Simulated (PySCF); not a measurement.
Input

```
{"job": {"kind": "uv", "xc": "PBE0", "basis": "def2-SVPD", "nstates": 6, "ntriplets": 2}, "charge": 0, "multiplicity": 1}
Si     2.356267     0.862140     0.710270
O      1.477301     0.184166    -0.464786
B      0.512837    -0.555099    -0.957628
P     -0.718002    -1.510502     0.112631
Si    -2.533123    -0.308333    -0.334242
H      1.834694     0.552283     2.045932
H      2.240066     2.290249     0.424917
H      3.688658     0.299766     0.514986
H      0.411953    -0.659267    -2.129057
H     -0.429002    -0.926940     1.330784
H     -3.039048    -0.767729    -1.627320
H     -3.475590    -0.606935     0.743682
H     -2.331400     1.146686    -0.387896
```

Run with:

```sh
OMP_NUM_THREADS=1 python probes_run.py task.json out
```

Geometry: GFN2-xTB.

Theory: PySCF, PBE0/def2-SVPD, SCF density, gas phase.

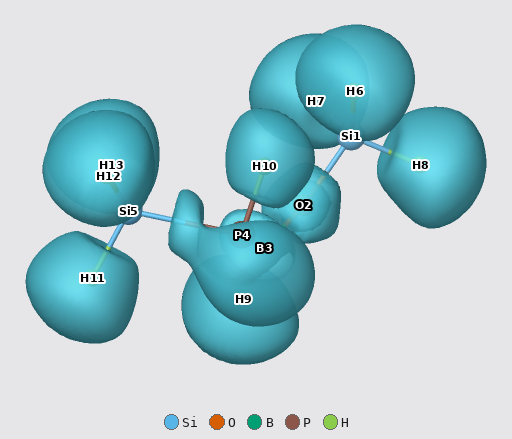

BH$_{8}$OPSi$_{2}$ (SMILES [SiH3]OBP[SiH3]). Isosurface of the ELF at 0.8 (cyan), seen at a tilt. Only the valence region is drawn (cores and ρ < 0.01 e/Å³ removed).

Describe the localisation domains.

The ELF exceeds this value in eight regions around hydrogen nuclei, one region on O in which the atom's valence shell and bonds are merged and one region on P in which the atom's valence shell and bonds are merged.

Values along some short contacts:
B–O (1.31 Å): the ELF peaks at about 0.90 between the atoms (a polar covalent bond). Si–O (1.62 Å): the ELF peaks at about 0.85 between the atoms (a polar covalent bond).

Cost: the TDDFT PBE0/def2-SVPD run behind this (13 atoms in its input) needed 56 s on one thread (processor not recorded).
